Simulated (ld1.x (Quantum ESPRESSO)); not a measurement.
**Nd: pseudopotential generation**

System: neodymium (Nd, Z = 60), core [Kr] 4d10 4f3, reference valence 5s2 5p6 5d1 6s2 6p0, valence charge 11.
Method: PAW potential, LDA (PZ), fully relativistic, made with ld1.x (Quantum ESPRESSO) 7.5.

Input file:
```
 &input
   title='Nd', zed=60., rel=2, dft='PZ', iswitch=3,
   config='[Xe] 4f3 5d1 6s2 6p0', rel_dist='average',
   nld=5, rlderiv=4.40, eminld=-5.0, emaxld=5.0, deld=0.02
 /
 &inputp
   pseudotype=3, lpaw=.true., tm=.true., lloc=-1, rcloc=1.90,
   nlcc=.true., rcore=2.00,
   which_augfun='PSQ', rmatch_augfun_nc=.true.,
   file_pseudopw='Nd.UPF', file_wfcaegen='ae.wfc', file_wfcncgen='nc.wfc', file_beta='beta', file_chi='chi', file_wfcusgen='us.wfc'
 /
6
5S  1  0   2.00   0.00  1.85  2.50  0.0
6S  2  0   2.00   0.00  1.85  2.50  0.0
5P  2  1   6.00   0.00  2.40  2.95  0.0
6P  3  1   0.00   0.00  2.40  2.95  0.0
5D  3  2   1.00   0.00  3.35  4.05  0.0
5D  3  2   0.00   0.55  3.35  4.05  0.0
 &test
   configts(1)='5s2 5p6 5d1 6s2 6p0'
 /
```

Run as:
```bash
ld1.x < Nd.in > Nd.out
```

Log:
```
     Program LD1 v.7.5
     --------------------------- All-electron run ----------------------------

     Nd
     dirac relativistic calculation

     atomic number is 60.00
     dft =PZ   lsd =0 sic =0 latt =0  beta=0.20 tr2=1.0E-14
     Exchange-correlation= PZ
                           (   1   1   0   0   0   0   0)
     mesh =1257 r(mesh) = 100.04854 a.u. xmin = -7.00 dx = 0.01250
     1 Ry =  13.60569312 eV, c = 137.03599908

     n l j   nl                  e(Ry)          e(Ha)          e(eV)
     Spin orbit split results
     1 0 0.5 1S 1( 2.00)     -3184.4040     -1592.2020    -43326.0234
     2 0 0.5 2S 1( 2.00)      -515.3160      -257.6580     -7011.2309
     2 1 0.5 2P 1( 2.00)      -487.7290      -243.8645     -6635.8917
     2 1 1.5 2P 1( 4.00)      -449.5548      -224.7774     -6116.5042
     3 0 0.5 3S 1( 2.00)      -112.2038       -56.1019     -1526.6110
     3 1 0.5 3P 1( 2.00)      -100.4019       -50.2009     -1366.0368
     3 1 1.5 3P 1( 4.00)       -92.7868       -46.3934     -1262.4281
     4 0 0.5 4S 1( 2.00)       -22.6804       -11.3402      -308.5830
     4 1 0.5 4P 1( 2.00)       -18.2229        -9.1115      -247.9356
     4 1 1.5 4P 1( 4.00)       -16.5513        -8.2757      -225.1926
     3 2 1.5 3D 1( 4.00)       -72.1610       -36.0805      -981.7998
     3 2 2.5 3D 1( 6.00)       -70.5136       -35.2568      -959.3870
     5 0 0.5 5S 1( 2.00)        -3.2167        -1.6083       -43.7650
     5 1 0.5 5P 1( 2.00)        -1.9880        -0.9940       -27.0486
     5 1 1.5 5P 1( 4.00)        -1.7459        -0.8730       -23.7546
     4 2 1.5 4D 1( 4.00)        -9.2071        -4.6036      -125.2694
     4 2 2.5 4D 1( 6.00)        -8.9102        -4.4551      -121.2298
     4 3 2.5 4F 1( 1.29)        -0.5417        -0.2709        -7.3708
     4 3 3.5 4F 1( 1.71)        -0.5082        -0.2541        -6.9143
     5 2 1.5 5D 1( 0.40)        -0.2352        -0.1176        -3.2001
     5 2 2.5 5D 1( 0.60)        -0.2184        -0.1092        -2.9717
     6 0 0.5 6S 1( 2.00)        -0.2950        -0.1475        -4.0136
     6 1 0.5 6P 1( 0.00)        -0.1145        -0.0573        -1.5579
     6 1 1.5 6P 1( 0.00)        -0.0987        -0.0494        -1.3433
     Averaged results
     1 0     1S 1( 2.00)     -3184.4040     -1592.2020    -43326.0234
     2 0     2S 1( 2.00)      -515.3160      -257.6580     -7011.2309
     2 1     2P 1( 6.00)      -462.2795      -231.1398     -6289.6334
     3 0     3S 1( 2.00)      -112.2038       -56.1019     -1526.6110
     3 1     3P 1( 6.00)       -95.3251       -47.6626     -1296.9643
     4 0     4S 1( 2.00)       -22.6804       -11.3402      -308.5830
     4 1     4P 1( 6.00)       -17.1085        -8.5543      -232.7736
     3 2     3D 1(10.00)       -71.1726       -35.5863      -968.3521
     5 0     5S 1( 2.00)        -3.2167        -1.6083       -43.7650
     5 1     5P 1( 6.00)        -1.8266        -0.9133       -24.8526
     4 2     4D 1(10.00)        -9.0290        -4.5145      -122.8457
     4 3     4F 1( 3.00)        -0.5226        -0.2613        -7.1099
     5 2     5D 1( 1.00)        -0.2251        -0.1126        -3.0631
     6 0     6S 1( 2.00)        -0.2950        -0.1475        -4.0136
     6 1     6P 1( 0.00)        -0.1040        -0.0520        -1.4148

     final scf error:  9.9E-15 reached in  35 iterations

     Etot =  -19245.825736 Ry,   -9622.912868 Ha, -261852.798862 eV

     Ekin =   20752.568180 Ry,   10376.284090 Ha,  282353.074173 eV
     Encl =  -47014.367779 Ry,  -23507.183890 Ha, -639663.060377 eV
     Eh   =    7447.598404 Ry,    3723.799202 Ha,  101329.738387 eV
     Exc  =    -431.624541 Ry,    -215.812270 Ha,   -5872.551044 eV

     normalization and overlap integrals

     s(1S/1S) =  1.000000  <r> =   0.0236  <r2> =    0.0008  r(max) =   0.0151
     s(2S/2S) =  1.000000  <r> =   0.1006  <r2> =    0.0120  r(max) =   0.0857
     s(2P/2P) =  1.000000  <r> =   0.0843  <r2> =    0.0088  r(max) =   0.0651
     s(2P/2P) =  1.000000  <r> =   0.0907  <r2> =    0.0100  r(max) =   0.0702
     s(3S/3S) =  1.000000  <r> =   0.2663  <r2> =    0.0812  r(max) =   0.2449
     s(3P/3P) =  1.000000  <r> =   0.2559  <r2> =    0.0761  r(max) =   0.2301
     s(3P/3P) =  1.000000  <r> =   0.2684  <r2> =    0.0835  r(max) =   0.2419
     s(4S/4S) =  1.000000  <r> =   0.6066  <r2> =    0.4156  r(max) =   0.5659
     s(4P/4P) =  1.000000  <r> =   0.6225  <r2> =    0.4411  r(max) =   0.5730
     s(4P/4P) =  1.000000  <r> =   0.6508  <r2> =    0.4818  r(max) =   0.5949
     s(3D/3D) =  1.000000  <r> =   0.2396  <r2> =    0.0677  r(max) =   0.1931
     s(3D/3D) =  1.000000  <r> =   0.2435  <r2> =    0.0698  r(max) =   0.1980
     s(5S/5S) =  1.000000  <r> =   1.4470  <r2> =    2.3550  r(max) =   1.3076
     s(5P/5P) =  1.000000  <r> =   1.6245  <r2> =    2.9958  r(max) =   1.4271
     s(5P/5P) =  1.000000  <r> =   1.7136  <r2> =    3.3359  r(max) =   1.5003
     s(4D/4D) =  1.000000  <r> =   0.6979  <r2> =    0.5652  r(max) =   0.6100
     s(4D/4D) =  1.000000  <r> =   0.7079  <r2> =    0.5814  r(max) =   0.6176
     s(4F/4F) =  1.000000  <r> =   0.9922  <r2> =    1.2984  r(max) =   0.6493
     s(4F/4F) =  1.000000  <r> =   1.0043  <r2> =    1.3343  r(max) =   0.6493
     s(5D/5D) =  1.000000  <r> =   2.8367  <r2> =    9.7761  r(max) =   2.0764
     s(5D/5D) =  1.000000  <r> =   2.9161  <r2> =   10.3495  r(max) =   2.1290
     s(6S/6S) =  1.000000  <r> =   4.1718  <r2> =   19.7348  r(max) =   3.5543
     s(6P/6P) =  1.000000  <r> =   5.4986  <r2> =   34.6614  r(max) =   4.5638
     s(6P/6P) =  1.000000  <r> =   5.8127  <r2> =   38.7289  r(max) =   4.8581

     ------------------------ End of All-electron run ------------------------

     --------------------- Generating PAW atomic setup --------------------

      Generating local potential from pseudized AE potential:
      Matching radius rcloc =   1.9000

      Local pseudo, rcloc= 1.879 Estimated cut-off energy=     7.06 Ry

      Computing core charge for nlcc:

       r > 2.00 : true rho core
       r < 2.00 : rho core = a sin(br)/r    a=   0.41  b=   1.34

      Integrated core pseudo-charge :   0.83

     Fully relativistic calculation: |psi|^2

     Wfc 5S LC norm =  0.99976640 SC norm =  0.00023360 missing  0.00000000
     Speed at rcutus      0.407 a.u.,  v/c =  0.002972,  (v/c)^2 = -0.00000883

     Wfc 6S LC norm =  0.99997185 SC norm =  0.00002722 missing  0.00000093
     Speed at rcutus      0.425 a.u.,  v/c =  0.003102,  (v/c)^2 =  0.00000963

     Wfc 5P LC norm =  0.99981410 SC norm =  0.00018590 missing  0.00000000
     Speed at rcutus      0.252 a.u.,  v/c =  0.001836,  (v/c)^2 = -0.00000337

     Wfc 5P LC norm =  0.99983188 SC norm =  0.00016812 missing  0.00000001
     Speed at rcutus      0.256 a.u.,  v/c =  0.001869,  (v/c)^2 = -0.00000349

     Wfc 6P LC norm =  0.99998451 SC norm =  0.00001540 missing  0.00000009
     Speed at rcutus      0.290 a.u.,  v/c =  0.002114,  (v/c)^2 =  0.00000447

     Wfc 6P LC norm =  0.99998609 SC norm =  0.00001217 missing  0.00000175
     Speed at rcutus      0.246 a.u.,  v/c =  0.001798,  (v/c)^2 =  0.00000323

     Wfc 5D LC norm =  0.99993558 SC norm =  0.00006441 missing  0.00000002
     Speed at rcutus      0.183 a.u.,  v/c =  0.001339,  (v/c)^2 =  0.00000179

     Wfc 5D LC norm =  0.99993894 SC norm =  0.00006024 missing  0.00000082
     Speed at rcutus      0.195 a.u.,  v/c =  0.001422,  (v/c)^2 =  0.00000202
      Wfc-us  5S rcutus= 2.474  Estimated cut-off energy=     9.19 Ry
      Wfc-us  6S rcutus= 2.474  Estimated cut-off energy=    18.65 Ry
      Wfc-us  5P rcutus= 2.947  Estimated cut-off energy=    10.11 Ry
      Wfc-us  5P rcutus= 2.947  Estimated cut-off energy=    10.00 Ry
      Wfc-us  6P rcutus= 2.947  Estimated cut-off energy=    18.95 Ry
      Wfc-us  6P rcutus= 2.947  Estimated cut-off energy=    18.71 Ry
      Wfc-us  5D rcutus= 4.078  Estimated cut-off energy=     7.08 Ry
      Wfc-us  5D rcutus= 4.078  Estimated cut-off energy=     7.06 Ry
      Wfc-us  5D rcutus= 4.078  Estimated cut-off energy=    13.18 Ry
      Wfc-us  5D rcutus= 4.078  Estimated cut-off energy=    13.12 Ry

     Required augmentation: PSQ   radius:    4.050000
      Problem with multipole  7  2:  7  2 l3=  4      0.0000132
      Problem with multipole  7  2:  8  2 l3=  4      0.0000132
      Problem with multipole  7  2:  9  2 l3=  4     -0.0000281
      Problem with multipole  7  2: 10  2 l3=  4     -0.0000265
      Problem with multipole  8  2:  8  2 l3=  4      0.0000132
      Problem with multipole  8  2:  9  2 l3=  4     -0.0000284
      Problem with multipole  8  2: 10  2 l3=  4     -0.0000268
      Problem with multipole  9  2:  9  2 l3=  4      0.0000320
      Problem with multipole  9  2: 10  2 l3=  4      0.0000311
      Problem with multipole 10  2: 10  2 l3=  4      0.0000305

     Q pseudized with Bessel functions
     Expected ecutrho=     102.1062 due to l1=  0   l2=  2

 %%%%%%%%%%%%%%%%%%%%%%%%%%%%%%%%%%%%%%%%%%%%%%%%%%%%%%%%%%%%%%%%%%%%%%%%%%%%%%
     Error in routine new_paw_hamiltonian (1):
     negative rho
 %%%%%%%%%%%%%%%%%%%%%%%%%%%%%%%%%%%%%%%%%%%%%%%%%%%%%%%%%%%%%%%%%%%%%%%%%%%%%%

     stopping ...
```

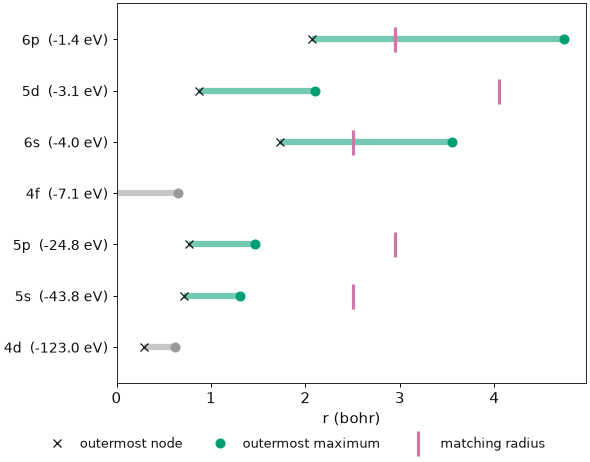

Fig. 1: Outer shells of the all-electron reference atom: each bar runs from the outermost node (or the nucleus) to the outermost maximum of u(r); the tick is the radius chosen for the pseudo-wave. Shells without a tick have no pseudo-wave of their own. Levels, nodes and maxima are from ld1.x, scalar-relativistic.

- Radii against the shells: 5s: 2.50 bohr, outside the maximum; 5p: 2.95 bohr, outside the maximum; 6s: 2.50 bohr, between node and maximum; 5d: 4.05 bohr, outside the maximum; 6p: 2.95 bohr, between node and maximum.

What the run reported:

```tsv
quantity	value
outcome	ended with an error
hardware	1 CPU thread, shared host
wall time	0.93 s
```

Diagnosis:

The generator stopped with the message “new_paw_hamiltonian: negative rho”. In words: the spherical valence density built from the smooth waves and the augmentation charge turned negative at some radius. The open f shell is frozen into the core, so the potential fits one valence alone and carries no f magnetism.
